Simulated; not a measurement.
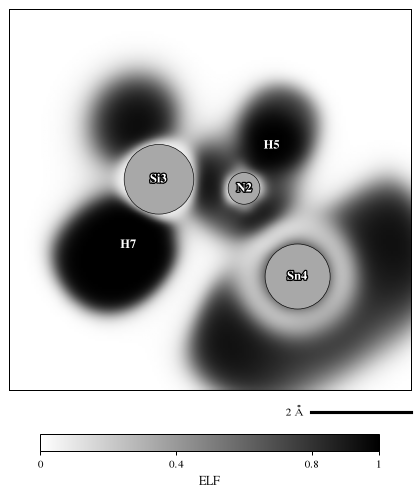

Figure 1: ClH3NSiSn (doublet). ELF on the plane of atoms Sn4, N2 and H5. Grey discs cover the atomic cores.

Geometry: PBE0-D3(BJ)/def2-SVP; core potentials replace the inner electrons of Sn.

Computed with isolated molecule in a Gaussian basis; Kohn-Sham density functional theory, functional PBE0.

The calculation's input:

```
basis:
  gaussian: {orbitals: def2-TZVPD}
crystal:
  periodic: [false, false, false]
  atoms:
    - {symbol: Cl, position_ang: [-1.041143, -0.525126, -1.949521]}
    - {symbol: "N", position_ang: [0.259998, -0.217488, 0.921701]}
    - {symbol: Si, position_ang: [-0.081570, 0.654136, -0.525698]}
    - {symbol: Sn, position_ang: [2.075190, -1.033943, 1.496042]}
    - {symbol: H, position_ang: [-0.539923, -0.423160, 1.519426]}
    - {symbol: H, position_ang: [-0.995174, 1.806382, -0.280494]}
    - {symbol: H, position_ang: [1.212850, 1.092199, -1.112786]}
magnetization: {spin_polarized: true, initial_magnetization: 1}
hamiltonian: {xc: pbe0}
output: {forces: true, orbitals: {seedname: orbitals}}
```

Launched as:

```sh
dft run input.yaml --threads 2 --pin off --max-ram 4350MiB --events-out events.jsonl --progress --plain --runs-dir runs
```

Q: Describe what can be read from this map.

A:
- The section cuts through N, Si, Sn and H sites.
- Si–N (1.72 Å): the ELF peaks at about 0.90 between the atoms (a shared but strongly polarised pair).
- Sn–N (2.07 Å): the ELF peaks at about 0.85 in the valence shell of N, 0.6 Å from its nucleus, and drops to about 0.15 between the two atoms.
- N–H (1.02 Å): the ELF climbs to about 1 towards the hydrogen, as it does in any bond to H: a covalent bond by its length.
- Si–H (1.49 Å): the ELF climbs to about 1 towards the hydrogen.

Run time: the run behind this (7 atoms in its input) took 20 s of wall time on 2 threads of AMD EPYC 7R43 (Zen 3). The host was shared, and the program was a development build.
